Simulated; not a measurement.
**GdB2: single-point calculation (part 1 of 3)**

The run: single-point calculation of GdB2 (P6/mmm, 3 atoms in the cell). Method and program: DFT, PBE, plane waves, PAW, Ueff = 6 eV on Gd f, spin-polarised.

The structure was built on a prototype by a generator; it need not be a known phase. Some settings of this run were made unusual or wrong on purpose.

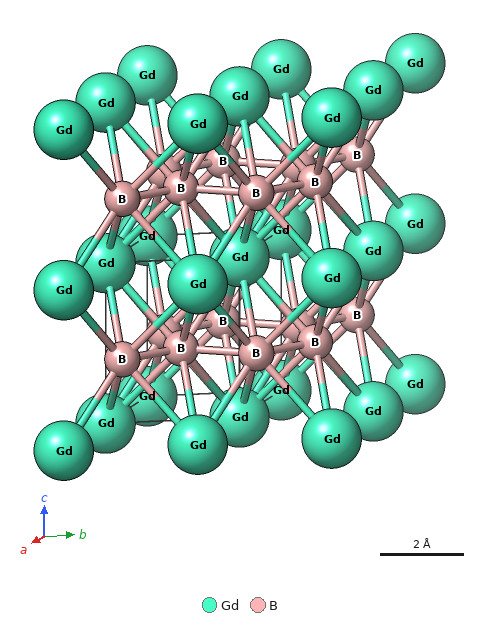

The input geometry (ball-and-stick view of the cell of the calculation, repeated 2 × 2 × 2, seen slightly off an axis). An atom can appear more than once, as a periodic image. Near neighbours in the periodic cell (some may lie outside the picture): Gd has 12 B at 2.75 Å; B has 3 B at 1.91 Å and 6 Gd at 2.75 Å.

Input
```yaml
crystal:
  lattice:
    - [3.306115201334, -2.791893421206e-11, 0.0]
    - [-1.653057600643, 2.863179752207, 0.0]
    - [0.0, 0.0, 3.957172161428]
  atoms:
    - { symbol: Gd, position: [-1.353667052907e-34, -1.517949579512e-34, 0.0], spin: 7.0 }
    - { symbol: B, position: [0.3333333333333, 0.6666666666667, 0.5] }
    - { symbol: B, position: [0.6666666666667, 0.3333333333333, 0.5] }
basis:
  ecutwfc: "120 eV"
  ecutrho_ratio: 4
kpoints:
  mp_grid: { grid: [8, 8, 6] }
hamiltonian:
  xc: pbe
  hubbard: { sites: [{ species: Gd, l: f, u_eff: 6.0 }] }
scf:
  occupations: { method: gaussian, width: 0.05 }
  max_iter: 80
output:
  forces: true
  stress: true
magnetization:
  spin_polarized: true
```

Hardware: 4 threads of Arm Neoverse V1, 24 GiB of memory available, shared host.

Run as:
```bash
dft run input.yaml --threads 4 --pin off --max-ram 6144MiB --backend cpu --events-out ev --progress --plain --runs-dir out
```

Output
```
Warning: basis.ecutwfc = 120 eV is below the records' recommended 420 eV, and the density's cutoff is lower with it unless basis.ecutrho_ratio is high enough to keep the records' density cutoff: compare with a run at a higher cutoff
Warning: basis.ecutrho_ratio = 4 (ecutrho = 480 eV) is below the records' recommended 1680 eV
Gd: projections on atomic orbitals take those of the free atom [Kr 4d10] 4f7 5s2 5p6 5d1 6s2, of charge +0.00 (hamiltonian.pseudopotentials.projection_atoms); the dataset's partial waves leave at most 2.5e-4 of an orbital's norm unspanned inside its sphere
B: projections on atomic orbitals take those of the free atom [He] 2s2 2p1, of charge +0.00 (hamiltonian.pseudopotentials.projection_atoms); the dataset's partial waves leave at most 3.0e-9 of an orbital's norm unspanned inside its sphere
Engine: dft, aarch64-unknown-linux-gnu
Pseudopotentials: kind: paw
Pseudopotential: Gd, paw, valence charge 18, recommended cutoff 420 eV (normal), Gd.paw
Pseudopotential: B, paw, valence charge 3, recommended cutoff 420 eV (normal), B.paw
Functional definition: PBE
  parameter kappa = 0.804
  parameter beta = 0.06672455060314922
  exchange = pbe_x(kappa = kappa, mu = beta*pi^2/3)
  correlation = pbe_c(beta = beta)
Crystal: 3 atoms, lattice volume = 37.459 Å³
Basis set: ecut = 120 eV, 109 PW (Γ), exchange–correlation on 24×24×30 points (8 copies of the dense FFT grid, shifted against one another)
Bands: 20, of which v1, the nominal top of the filled ones, is band 12 counted from 1 (11 counted from 0)
Symmetry: 24 space group operations
Space group: P6/mmm (ITA 191), of the structure as read, at distance tolerance 3.3e-5 Å
Magnetic group: BNS 191.233 (UNI 1463), of the structure as read, at distance tolerance 3.3e-5 Å
k-points: 40 of 384
Non-local potential: Gd, projectors of the file, l = 0: 3, l = 1: 2, l = 2: 2, l = 3: 3
Non-local potential: B, projectors of the file, l = 0: 2, l = 1: 2, l = 2: 1
PAW form: soft (Blöchl's): semilocal exchange-correlation on the pseudo side does not see the compensation charge
PAW one-centre angular grid: Gd, 590 points (default); XC on 64 Gauss nodes
PAW one-centre angular grid: B, 110 points (default); XC on 64 Gauss nodes
Initial density: superposition of atomic densities (chi_scale 0.1, normalization cell, long waves kept (reshape's long-wave potential 0.00 eV rms))
Starting moments: Σ|m| = 7 μB on 1 of 3 sites
Initial wavefunctions: pseudopotential atomic-orbital guess
Functional: x = pbe(κ = 0.804, μ = 0.2195149727645171), c = pbe(β = 0.06672455060314922)
```

Run time: the run behind this (3 atoms in its input) took 8.9 s of wall time on 4 threads of Arm Neoverse V1. The machine was shared, and the program was a development build.
